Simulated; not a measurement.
# ReCl3 (honeycomb trihalide sheet): Hubbard U and Hund's J by constrained RPA

Wanted: the parameters of a Hubbard-Kanamori model for ReCl3 (honeycomb trihalide sheet).

Method: non-magnetic LDA, then constrained RPA, plane waves, PAW.

## (1) The structure

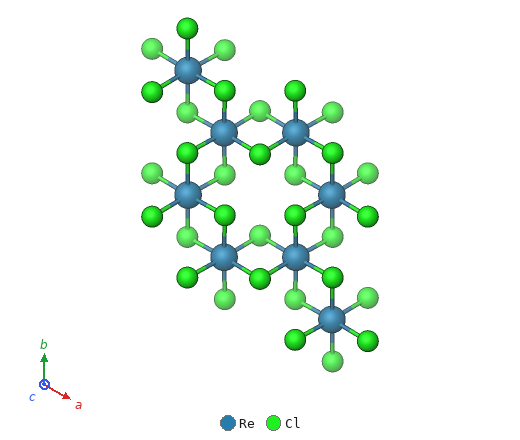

The cell as given, from above (rhenium blue, chlorine green). 2×2×1 cells are drawn. Some periodic images of atoms are drawn too.

The cell holds 8 atoms: 2 Re and 6 Cl. Cell: a = 5.526 Å, b = 5.526 Å, c = 29.523 Å, α = 90.0°, β = 90.0°, γ = 120.0°. Vacuum lies along c.

The structure was relaxed with LDA. The structure was generated from a model, not taken from a measurement. The runs that relaxed it are not among those shown. The program's search for lower electronic states was switched off, so nothing shows that the state found is the lowest. Spin-orbit coupling is left out unless a step names it. The default PAW set here is soft_2. Its files were made with PBE. The Coulomb interaction is cut off across the vacuum.

## (2) LDA bands and orbital weights

This step: DFT, LDA, plane waves, PAW.

input.yaml reads:

```yaml
crystal:
  lattice:
    - [4.5116456, -2.2558228, -2.2558228]
    - [-2.2558228, 4.5116456, -2.2558228]
    - [17.04522747, 17.04522747, 17.04522747]
  atoms:
    - { symbol: Re, position: [0.3333333333, 0.6666666667, 0.3194369174] }
    - { symbol: Re, position: [0.6666666667, 0.3333333333, 0.3194369174] }
    - { symbol: Cl, position: [0.3262222247, 0.0, 0.3681847974] }
    - { symbol: Cl, position: [0.0, 0.3262222247, 0.3681847974] }
    - { symbol: Cl, position: [0.6737777753, 0.6737777753, 0.3681847974] }
    - { symbol: Cl, position: [0.6737777753, 0.0, 0.2706890375] }
    - { symbol: Cl, position: [0.0, 0.6737777753, 0.2706890375] }
    - { symbol: Cl, position: [0.3262222247, 0.3262222247, 0.2706890375] }
  periodic: [true, true, false]
kpoints:
  mp_grid: { grid: [6, 6, 1] }
  band_path:
    path:
      - [0.0, 0.0, 0.0]
      - [0.5, 0.0, 0.0]
      - [0.33333333, 0.33333333, 0.0]
      - [0.0, 0.0, 0.0]
    npoints: 10
hamiltonian:
  xc: lda
scf:
  occupations: { method: gaussian, width: 0.08 }
  n_extra_bands: 24
  max_iter: 150
  lower_state_search: "off"
output:
  eigenvalues: true
  forces: true
  stress: true
  fatbands: true
  write_density: true
  write_potential: true
  elf: true
  volumetric_format: npy
```

Started as:

```bash
$ dft run input.yaml --threads 8 --pin off --max-ram 14745MiB --backend cpu --events-out ev --progress --plain --runs-dir out
```

Numbers of over 12 decimals in the logs are rounded to 6 here.

Log:

```text
scf.n_extra_bands = 24 over 36 filled bands (N_el = 72.0): the run solves 60 bands
Engine: dft, aarch64-unknown-linux-gnu
Pseudopotentials: kind: paw
Pseudopotential: Re, paw, valence charge 15, recommended cutoff 420 eV (normal), Re.paw
Pseudopotential: Cl, paw, valence charge 7, recommended cutoff 420 eV (normal), Cl.paw
Functional definition: SPW92
  exchange = slater_x
  correlation = pw_c
Crystal: 8 atoms, lattice volume = 780.648 Å³
Basis set: ecut = 420 eV, 15237 PW (Γ)
Bands: 60, of which v1, the nominal top of the filled ones, is band 36 counted from 1 (35 counted from 0)
Symmetry: 12 space group operations
Space group: P-31m (ITA 162), of the structure as read, at distance tolerance 9.2e-5 Å
k-points: 7 of 36
Non-local potential: Re, projectors of the file, l = 0: 3, l = 1: 2, l = 2: 2, l = 3: 1
Non-local potential: Cl, projectors of the file, l = 0: 2, l = 1: 2, l = 2: 2
PAW form: soft (Blöchl's): semilocal exchange-correlation on the pseudo side does not see the compensation charge
PAW frozen core: Re, regenerated for the run's functional, and the local potential with it (the file was generated under x = pbe(κ = 0.804, μ = 0.219515), c = pbe(β = 0.066725))
PAW frozen core: Cl, regenerated for the run's functional, and the local potential with it (the file was generated under x = pbe(κ = 0.804, μ = 0.219515), c = pbe(β = 0.066725))
PAW one-centre angular grid: Re, 590 points (default); XC on 64 Gauss nodes
PAW one-centre angular grid: Cl, 110 points (default); XC on 64 Gauss nodes
Initial density: superposition of atomic densities (neutral atoms: chi_scale 0, normalization atom), corrected by the library's trained network
Initial wavefunctions: pseudopotential atomic-orbital guess
Functional: x = slater, c = lda
SCF iter   1: F=—  HF=-27482.868451 eV  |F-HF|=—  |Δ(HF+E_count)|=         —  Δρ=3.96e-3  dr2=1.14e-1  ethr=1.77e-3  ⟨swp⟩=12.3  Hψ=3114  notcnv=0  defer=65
preconditioner: auto → LDOS  [metal: Δε(μ)=0.015 eV  Ē_g=12.696 eV  σ=0.080 eV  W_gap=0.11  n_scr=94 (ndim 8)  ℏωp=9.9 eV  f_vac=0.774  D(μ)=16.21/eV (n_scr^D=96)  β→1.0]
SCF iter   2: F=—  HF=-27482.861163 eV  |F-HF|=—  |Δ(HF+E_count)|=   7.29e-3  Δρ=2.29e-3  dr2=4.96e-2  ethr=1.58e-4  ⟨swp⟩=3.0  Hψ=814  notcnv=0  defer=122
SCF iter   3: F=—  HF=-27482.856015 eV  |F-HF|=—  |Δ(HF+E_count)|=   5.15e-3  Δρ=1.67e-3  dr2=2.83e-2  ethr=6.89e-5  ⟨swp⟩=3.3  Hψ=579  notcnv=0  defer=122
SCF iter   4: F=—  HF=-27482.851769 eV  |F-HF|=—  |Δ(HF+E_count)|=   4.25e-3  Δρ=8.36e-4  dr2=1.06e-2  ethr=3.92e-5  ⟨swp⟩=2.6  Hψ=486  notcnv=0  defer=122
SCF iter   5: F=—  HF=-27482.850377 eV  |F-HF|=—  |Δ(HF+E_count)|=   1.39e-3  Δρ=1.94e-4  dr2=5.49e-4  ethr=1.47e-5  ⟨swp⟩=3.0  Hψ=485  notcnv=0  defer=122
SCF iter   6: F=—  HF=-27482.850368 eV  |F-HF|=—  |Δ(HF+E_count)|=   8.72e-6  Δρ=9.91e-5  dr2=8.19e-5  ethr=7.63e-7  ⟨swp⟩=3.0  Hψ=667  notcnv=0  defer=122
SCF iter   7: F=—  HF=-27482.850390 eV  |F-HF|=—  |Δ(HF+E_count)|=   2.18e-5  Δρ=1.68e-5  dr2=2.07e-6  ethr=1.14e-7  ⟨swp⟩=3.3  Hψ=733  notcnv=0  defer=122
SCF iter   8: F=—  HF=-27482.850394 eV  |F-HF|=—  |Δ(HF+E_count)|=   4.22e-6  Δρ=4.17e-6  dr2=1.50e-7  ethr=2.87e-9  ⟨swp⟩=2.6  Hψ=703  notcnv=0  defer=123
SCF iter   9: F=-27482.850394 eV  HF=-27482.850394 eV  |F-HF|=1.81e-8  |Δ(HF+E_count)|=   4.09e-8  Δρ=9.88e-7  dr2=1.07e-8  ethr=1.39e-10  ⟨swp⟩=38.0  Hψ=5789  notcnv=0
SCF 1 converged in 9 iterations: F = -27482.850394 eV  dr2 = 1.07e-8
  greatest PAW one-centre occupation: 0.999 electrons in one spin orbital (limit 2), on the Re atom at site 1 (counted from 0), in its partial waves of l = 0
NSCF: frozen V_eff on 31 k-points
WARN: The output density's exchange-correlation potential varies sharply where the density is thin. Do not read a vacuum level from v_tot or v_xc, or from such a field of the output density. On a cell that repeats whose density bears no net charge and no dipole along the vacuum's axis use v_es (v_loc + v_h of the components); under efield.dipole_correction with no amplitude use v_es + v_field, which holds any externa [...]
SCF converged after 9 iterations
Free energy (F): -27482.850394 eV
Harris-Foulkes:  -27482.850394 eV  (|F-HF|=1.81e-8)
Internal energy: -27482.796896 eV  (E = F + TS)
E sigma→0 (E₀):  -27482.823645 eV
Entropy (-TS):   -0.053498 eV (-6.687 meV/atom)
Fermi energy:    -4.789517 eV
--- Per-component energies (eV) ---
  E_band       = -1592.157062
  E_kinetic    = 2053.553677
  E_local      = -110385.708944  (includes V_loc(G=0)·N_el)
  E_nonlocal   = 295.348594
  E_hartree    = 54032.210662
  E_xc         = -1433.811703
  E_vxc        = -1333.956106  (∫ρ·V_xc dr)
  E_paw        = -20555.849959  (= ΣΔE_a)
  E_vpaw       = -285.794842  (= ΣTr[D̂ρ^β])
  E_aug_tail   = 0.000451  (compensation charges beyond the density's cutoff)
  E_ewald      = 48509.679223
  E_core_change = 1.781103  (= ΣΔE_core)
  E_smearing   = -0.053498  (= −TS)
  E_closure    = 0.000000  (closes the sum)
  Σ components = -27482.850394   (vs F -27482.850394, Δ=0.00e0)
--- Forces (eV/Å), atoms counted from 1 ---
  atom   1  Re     0.00000000     0.00000000    -0.00000000
  atom   2  Re    -0.00000000     0.00000000     0.00000000
  atom   3  Cl    -0.01442451    -0.00785136    -0.00785136
  atom   4  Cl    -0.00785136    -0.01442451    -0.00785136
  atom   5  Cl    -0.00785136    -0.00785136    -0.01442451
  atom   6  Cl     0.01442451     0.00785136     0.00785136
  atom   7  Cl     0.00785136     0.01442451     0.00785136
  atom   8  Cl     0.00785136     0.00785136     0.01442451
  max |Σ_I F_I| component: 1.73e-17 eV/Å
--- 2D stress c σ (N/m, compression-positive) ---
        0.011703      -0.005851      -0.005851
       -0.005851       0.011703      -0.005851
       -0.005851      -0.005851       0.011703
  P = ½ c Tr σ = 0.0176 N/m
--- Band table (eV; the first three rows and the last of 7) ---
  k-point 0: bands = [... 32 lower, -5.8862, -5.8303, -5.8303, -5.1151, -4.8296, -4.8296, -2.8343, -2.8343, ... 20 higher]
  k-point 1: bands = [... 32 lower, -6.0098, -5.8457, -5.7289, -4.8980, -4.8243, -4.7928, -3.1156, -3.0320, ... 20 higher]
  k-point 2: bands = [... 32 lower, -6.3754, -6.1253, -5.6781, -4.8607, -4.7733, -4.4363, -3.2883, -3.0641, ... 20 higher]
  k-point 6: bands = [... 32 lower, -6.4840, -6.4840, -6.4236, -4.6567, -4.4136, -4.4136, -2.6709, -2.5683, ... 20 higher]
  ° read free of the cell's end (the report's vacuum.weakly_bound_levels)
```

The job ended after 17 s (8 threads of Arm Neoverse V2, shared host; peak memory 2.1 GiB; 2.2 min of CPU time).

In the SCF lines HF is the Harris–Foulkes energy and dr2 the Hartree energy of the density residual, in eV; the loop may stop once dr2 is under the threshold and the program's other checks hold. Hψ counts applications of the Hamiltonian.

The electronic bands at the labelled points (eV, zero at the Fermi level):

```
point  band 33  band 34  band 35  band 36  band 37  band 38  band 39  band 40
    Γ    -1.10    -1.04    -1.04    -0.33    -0.04    -0.04     1.96     1.96
    M    -1.93    -1.50    -0.91    -0.12     0.06     0.52     1.41     2.27
    K    -1.69    -1.69    -1.63     0.13     0.38     0.38     2.12     2.22
    Γ    -1.10    -1.04    -1.04    -0.33    -0.04    -0.04     1.96     1.96
```

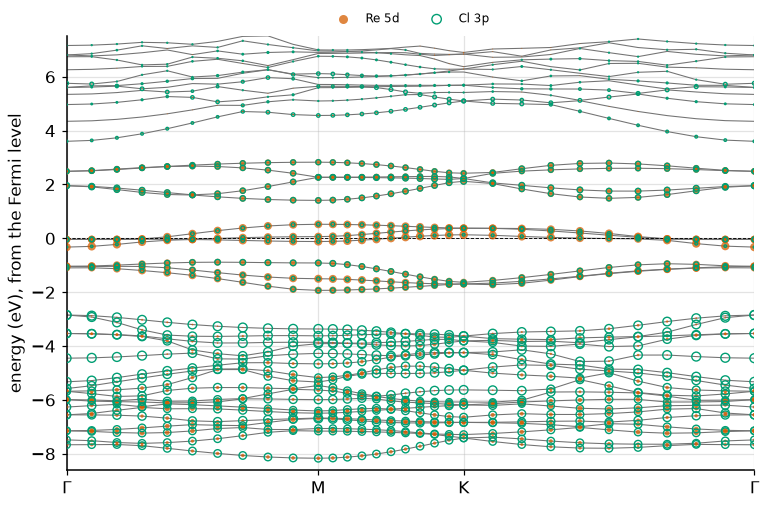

Electronic bands along the path; dots are coloured as in the legend, and their area grows with the weight.

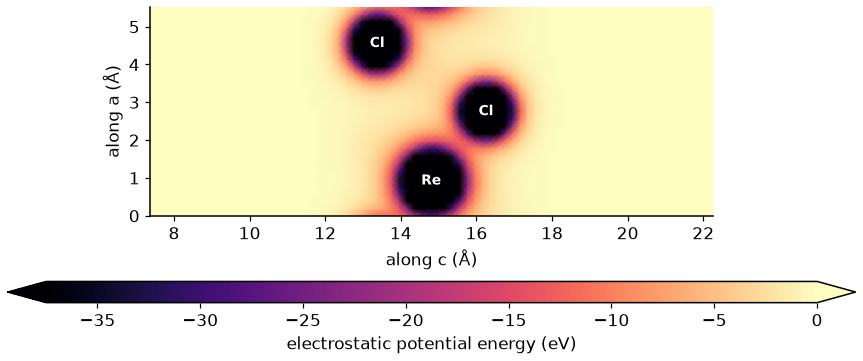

Electrostatic potential energy in the ca plane at fractional y = 0.326, with atoms of Re and Cl within 0.2 Å of it. With pseudopotentials it is smooth inside the atoms' cores, unlike the true potential. The map starts off the cell's origin, so that atoms lie inside it. The far vacuum is left out of the map.

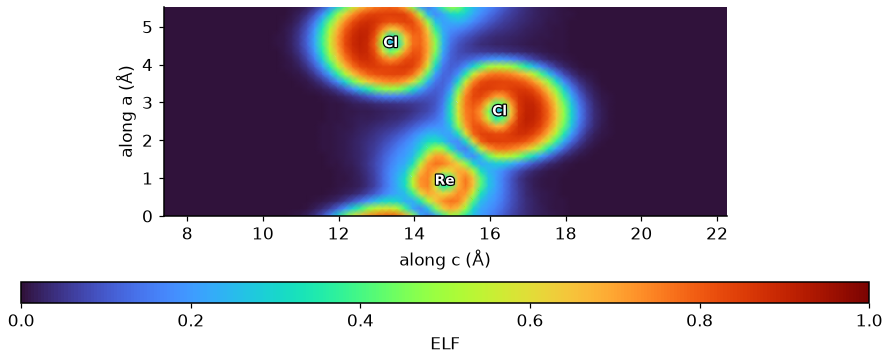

ELF in the ca plane at fractional y = 0.326, with atoms of Re and Cl within 0.2 Å of it. It is the smooth field of the valence electrons, not physical close to the nuclei. The map starts off the cell's origin, so that atoms lie inside it. The far vacuum is left out of the map.

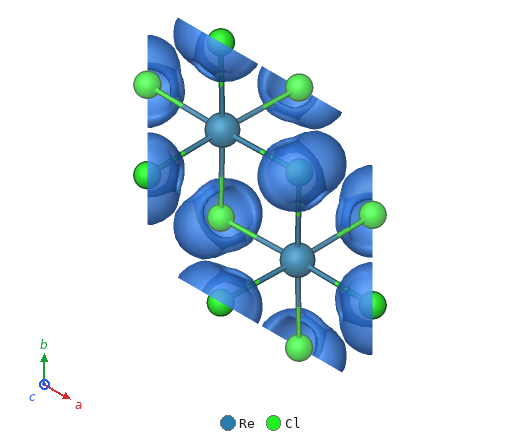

Surface of ELF = 0.84.

## (3) Constrained RPA: Re t2g, bands v4 to c2, 6×6×1 mesh, medium accuracy

Constrained RPA screens the interaction with every transition except those inside the target bands, which a later many-body model would treat itself.

This step: constrained RPA on LDA, plane waves, PAW.

input.yaml, the sections that differ from step 2:

```yaml
kpoints:
  mp_grid: { grid: [6, 6, 1] }
output:
  crpa:
    kmesh: [6, 6, 1]
    target_bands: [v4, c2]
    projections: [{ species: Re, l: d, shell: 5, orbitals: [dxz, dyz, dxy] }]
  local_orbitals:
    kmesh: [12, 12, 1]
    orbitals: [{ species: Re, l: d, shell: 5, orbitals: [dxz, dyz, dxy] }]
    window: { bands: [v4, c2] }
    seedname: lo
# crystal, hamiltonian, scf: as in step 2
```

Log:

```text
[...]
Crystal: 8 atoms, lattice volume = 780.648 Å³
Basis set: ecut = 420 eV, 15237 PW (Γ)
Bands: 60, of which v1, the nominal top of the filled ones, is band 36 counted from 1 (35 counted from 0)
Symmetry: 12 space group operations
[...]
k-points: 7 of 36
[...]
SCF iter   1: F=—  HF=-27482.868473 eV  |F-HF|=—  |Δ(HF+E_count)|=         —  Δρ=3.96e-3  dr2=1.14e-1  ethr=1.77e-3  ⟨swp⟩=12.3  Hψ=3114  notcnv=0  defer=65
[...]
SCF iter   9: F=-27482.850394 eV  HF=-27482.850394 eV  |F-HF|=2.18e-8  |Δ(HF+E_count)|=   4.51e-8  Δρ=1.08e-6  dr2=1.10e-8  ethr=1.39e-10  ⟨swp⟩=27.1  Hψ=3441  notcnv=0
SCF 1 converged in 9 iterations: F = -27482.850394 eV  dr2 = 1.10e-8
[...]
NSCF: frozen V_eff on 22 k-points
[...]
cRPA screening: q 1/36
cRPA screening: q 2/36
cRPA screening: q 6/36 (q-point 3)
cRPA screening: q 10/36 (q-point 4)
cRPA screening: q 12/36 (q-point 8)
cRPA screening: q 14/36 (q-point 9)
cRPA screening: q 18/36 (q-point 10)
cRPA screening: q 22/36 (q-point 11)
cRPA screening: q 26/36 (q-point 12)
cRPA screening: q 28/36 (q-point 15)
cRPA screening: q 30/36 (q-point 16)
cRPA screening: q 34/36 (q-point 17)
cRPA screening: q 36/36 (q-point 22)
SCF converged after 9 iterations
Free energy (F): -27482.850394 eV
[...]
Internal energy: -27482.796896 eV  (E = F + TS)
E sigma→0 (E₀):  -27482.823645 eV
Entropy (-TS):   -0.053498 eV (-6.687 meV/atom)
Fermi energy:    -4.789519 eV
[...]
--- Band table (eV; the first three rows and the last of 7) ---
  k-point 0: bands = [... 32 lower, -5.8862, -5.8303, -5.8303, -5.1151, -4.8296, -4.8296, -2.8343, -2.8343, ... 20 higher]
  k-point 1: bands = [... 32 lower, -6.0098, -5.8457, -5.7289, -4.8980, -4.8243, -4.7928, -3.1156, -3.0320, ... 20 higher]
  k-point 2: bands = [... 32 lower, -6.3754, -6.1253, -5.6781, -4.8607, -4.7733, -4.4363, -3.2883, -3.0641, ... 20 higher]
  k-point 6: bands = [... 32 lower, -6.4840, -6.4840, -6.4236, -4.6567, -4.4136, -4.4136, -2.6709, -2.5683, ... 20 higher]
  the weakly bound empty levels are not read free of the cell's end (no_gap_told)
--- cRPA (band scheme, projected local orbitals): target bands 33..38 (1-based), 6 Wannier function(s), 6×6×1 mesh, 76 bands' worth read of 81 solved, ecut_chi 136.0 eV, v(q+G=0) probe_charge, pair densities all_electron ---
  χ-basis size per q: N_G = 2781..2827
  window electrons = 8.0000, filled by tetrahedron_uncorrected; constrained ε̄⁻¹(q = 0, 0) head = 0.713873; min gauge Gram eig = 0.5551
  Kanamori averages over each shell's own Wannier functions (sites counted from 0, functions from 1):
  Each shell's averages of U are screened by what lies outside the whole window alone: parameters of one model of all the shells.
    Site 0, 5D, 3 of 5 d orbitals (Wannier functions 1, 2, 3; wannier90's mr 2, 3, 5):
      screened: U = 3.4942 eV, U' = 2.9258 eV, J = 0.2424 eV
      screened, to within: U = 1.1e-2 eV, U' = 1.1e-2 eV, J = 4.0e-4 eV
      bare: V = 10.1522 eV, V' = 9.3200 eV, J = 0.3513 eV
    Site 1, 5D, 3 of 5 d orbitals (Wannier functions 4, 5, 6; wannier90's mr 2, 3, 5):
      screened: U = 3.4942 eV, U' = 2.9258 eV, J = 0.2424 eV
      screened, to within: U = 1.1e-2 eV, U' = 1.1e-2 eV, J = 4.0e-4 eV
      bare: V = 10.1522 eV, V' = 9.3200 eV, J = 0.3513 eV
  Hermiticity witness max|P − P†| over intra, direct and exchange elements: 7.99e-15 eV (screened), 2.74e-17 eV (bare)
  Reality witness max|Im| over intra, direct and exchange elements: 1.43e-16 eV (screened), 3.15e-16 eV (bare)
```

Elapsed: 10 min, on 8 threads; peak memory 6.8 GiB.

Numbers from this step:

```
U                                                 : 3.494 eV
U prime (inter-orbital)                           : 2.926 eV
J                                                 : 0.2424 eV
bare V                                            : 10.15 eV
bare J                                            : 0.3513 eV
stated bound on U                                 : 0.01080 eV
U over bare V                                     : 0.3442
electrons in the window                           : 8.000
head of the constrained inverse dielectric matrix : 0.7139
least eigenvalue of the projection's overlap      : 0.5551
target functions                                  : 6
bands in the sums                                 : 76
r.m.s. miss of the model bands                    : 2.52e-5 eV
width of the target bands                         : 2.455 eV
weight of the projected orbitals in the window    : 0.7374
```

On the Re t2g shell, screening brings the on-site interaction from 10.2 eV down to U = 3.49 eV.

Kanamori averages over each shell's functions. Crpa shells, by row:

```
site  element  shell  orbitals  U (eV)  U' (eV)  J (eV)  bare V (eV)  bare V' (eV)  bare J (eV)  bound on U (eV)
   1       Re     5D         3   3.494    2.926  0.2424        10.15          9.32       0.3513           0.0108
   2       Re     5D         3   3.494    2.926  0.2424        10.15          9.32       0.3513           0.0108
```

Density-density elements U_iijj, eV. U matrix, by row:

```
orbital  Re1 dxz  Re1 dyz  Re1 dxy  Re2 dxz  Re2 dyz  Re2 dxy
Re1 dxz    3.494    2.926    2.926    1.755    1.809    1.847
Re1 dyz    2.926    3.494    2.926    1.809    1.755    1.847
Re1 dxy    2.926    2.926    3.494    1.847    1.847    1.965
Re2 dxz    1.755    1.809    1.847    3.494    2.926    2.926
Re2 dyz    1.809    1.755    1.847    2.926    3.494    2.926
Re2 dxy    1.847    1.847    1.965    2.926    2.926    3.494
```

Exchange elements U_ijji, eV. J matrix, by row:

```
orbital  Re1 dxz  Re1 dyz  Re1 dxy  Re2 dxz  Re2 dyz  Re2 dxy
Re1 dxz        -    0.242    0.242    0.002    0.024    0.007
Re1 dyz    0.242        -    0.242    0.024    0.002    0.007
Re1 dxy    0.242    0.242        -    0.007    0.007    0.035
Re2 dxz    0.002    0.024    0.007        -    0.242    0.242
Re2 dyz    0.024    0.002    0.007    0.242        -    0.242
Re2 dxy    0.007    0.007    0.035    0.242    0.242        -
```

Projected local orbitals of the target window. The electronic bands at the labelled points (eV, zero at the Fermi level; # counts the bands kept):

```
point     #1     #2     #3     #4     #5     #6
    Γ  -1.10  -1.04  -1.04  -0.33  -0.04  -0.04
    M  -1.93  -1.50  -0.91  -0.12   0.06   0.52
    K  -1.69  -1.69  -1.63   0.13   0.38   0.38
    Γ  -1.10  -1.04  -1.04  -0.33  -0.04  -0.04
```

The same for Kohn-Sham, solved directly:

```
point     #1     #2     #3     #4     #5     #6
    Γ  -1.10  -1.04  -1.04  -0.33  -0.04  -0.04
    M  -1.93  -1.50  -0.91  -0.12   0.06   0.52
    K  -1.69  -1.69  -1.63   0.13   0.38   0.38
    Γ  -1.10  -1.04  -1.04  -0.33  -0.04  -0.04
```

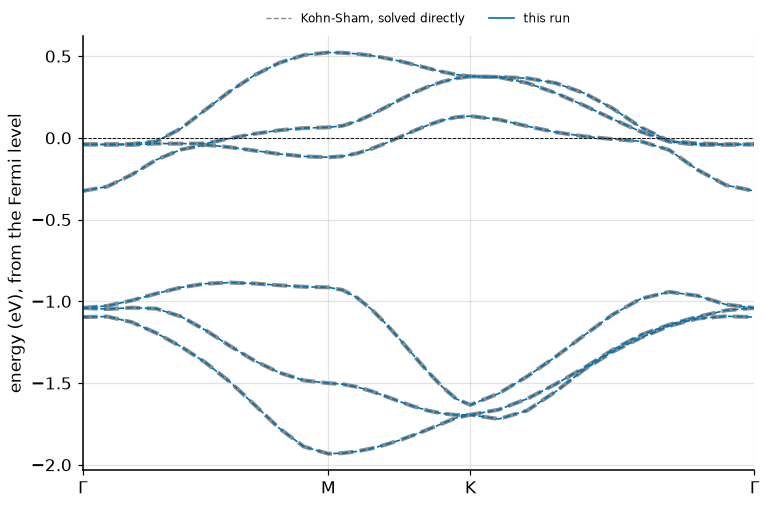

Electronic bands along the path; dashed: Kohn-Sham, solved directly.

Onsite levels, by row:

```
orbital  level less Fermi level (eV)
Re1 dxz                      -0.6089
Re1 dyz                      -0.6089
Re1 dxy                      -0.6089
Re2 dxz                      -0.6089
Re2 dyz                      -0.6089
Re2 dxy                      -0.6089
```

Largest distinct elements between sites. Hoppings, by row:

```
   from       to     cell  distance (Å)   t (eV)
Re1 dxz  Re2 dxz   -1 0 0          3.19  -0.6956
Re2 dxz  Re1 dxz    0 0 0          3.19   0.1879
Re1 dyz  Re2 dyz  -1 -1 0          6.38   -0.106
Re2 dxz  Re1 dyz    0 0 0          3.19   0.0796
Re2 dxy  Re2 dxz    1 0 0         5.526  -0.0579
Re2 dxy  Re1 dyz   0 -1 0          3.19  -0.0261
Re1 dxy  Re1 dxy   -1 1 0         9.571  -0.0229
Re1 dyz  Re2 dxz    0 2 0         8.441   0.0191
Re2 dxy  Re2 dxz   -1 0 0         5.526  -0.0183
Re1 dyz  Re1 dyz    1 1 0         5.526   0.0159
Re1 dyz  Re2 dxz   -1 1 0          6.38   -0.014
Re2 dyz  Re1 dxz  -1 -2 0         8.441   -0.013
```

(Part 1 of 2 ends here.)

[Paths, hosts, dates, memory and timing lines, banners, echoed tables and standing remarks are left out of the program output.]

[Logs are printed without paths, hosts, clocks, repeated set-up lines and the standing remarks that a program may print on its own settings, such as how far it seeks lower states.]

[Runs of the session that timed out or met a known fault of the program may be left out.]

[Hosts, paths, dates, database ids (printed as entryN), source tags and the programs' standing remarks are cut or masked in the printed files.]
